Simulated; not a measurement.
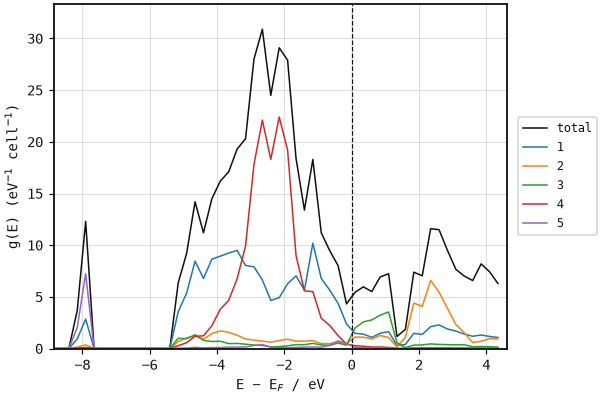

Density of states. Energies are counted from the Fermi level. The partial curves are projected on Löwdin-orthogonalised atomic shells.

System: ZrPbAu2S4, space group P1 (No. 1), 16 atoms in the cell; a = 7.94 Å, b = 8.69 Å, c = 6.22 Å, α = 74.47°, β = 86.58°, γ = 116.85°.

Method: DFT with PBEsol, PAW plane waves, no spin polarisation, 3×3×3 k mesh, 420 eV cutoff, Fermi-Dirac smearing of 0.078 eV.

Question: Assign each number in the legend. The candidates: Au 5d, Au 6s, Pb 6s, S 3p, Zr 4d.

Answer: 1 is S 3p; 2 is Zr 4d; 3 is Au 6s; 4 is Au 5d; 5 is Pb 6s.

Question: Metal or insulator, and how many states lie at the Fermi level?

Answer: It is a metal. The density of states at the Fermi level is about 4.9 per eV and cell (mean within 0.25 eV), or 0.3 per atom.

The structure was built from a prototype or by substitution, so it need not be a known phase. The atoms aren't at rest in this cell (largest force 2.5 eV/Å), so the relaxed material can differ. Spin-orbit coupling is left out, which matters for Pb and Au.

Timing: the run behind this (16 atoms in its input) needed 1.7 min of wall time on one thread (processor not recorded). The program was a development build.
